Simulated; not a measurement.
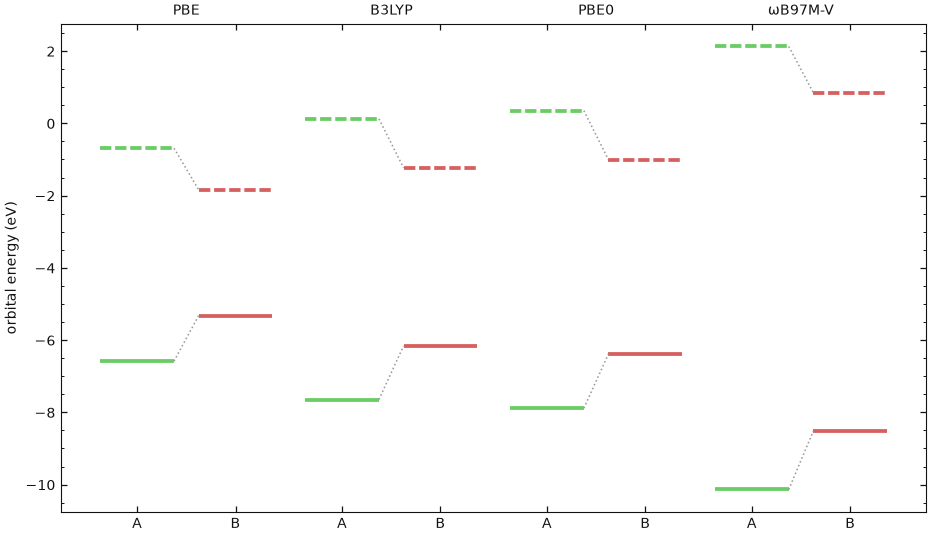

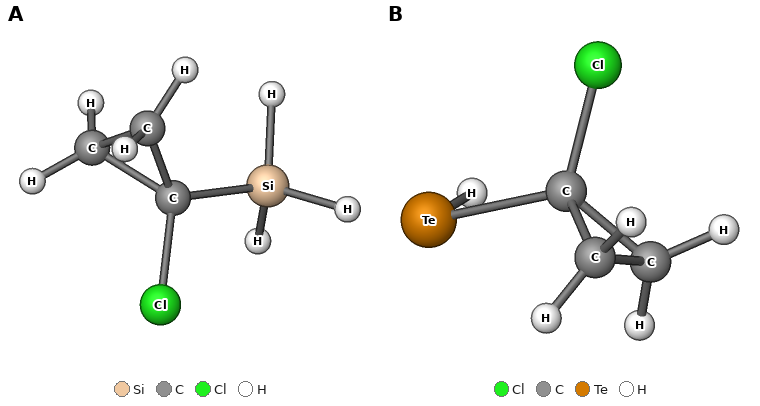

One change: A, C₃H₇ClSi (SMILES [SiH3]C1(Cl)CC1), becomes B, C₃H₅ClTe (SMILES ClC1([TeH])CC1). SiH₃ on C is replaced by TeH. HOMO (solid) and LUMO (dashed) computed in def2-TZVPP at PBE0-D4/def2-TZVP geometries, both minima by their frequencies, gas phase. Empty levels above zero depend strongly on the basis.

What does the change do to HOMO and LUMO?

Answer. PBE: the HOMO rises by 1.26 eV, the LUMO falls by 1.15 eV, and the separation goes from 5.89 to 3.49 eV. B3LYP: the HOMO rises by 1.48 eV, the LUMO falls by 1.36 eV, and the separation goes from 7.77 to 4.93 eV. PBE0: the HOMO rises by 1.50 eV, the LUMO falls by 1.36 eV, and the separation goes from 8.24 to 5.38 eV. ωB97M-V: the HOMO rises by 1.62 eV, the LUMO falls by 1.28 eV, and the separation goes from 12.26 to 9.36 eV.

Do the functionals agree on the effect?

Answer. They agree on the direction for both levels; the HOMO shift lies between 1.26 and 1.62 eV and the LUMO shift between −1.36 and −1.15 eV, while the separations themselves differ by up to 6.4 eV between functionals.

Caveats: core potentials past krypton; spin-orbit coupling is left out, and with Te it can shift these values.
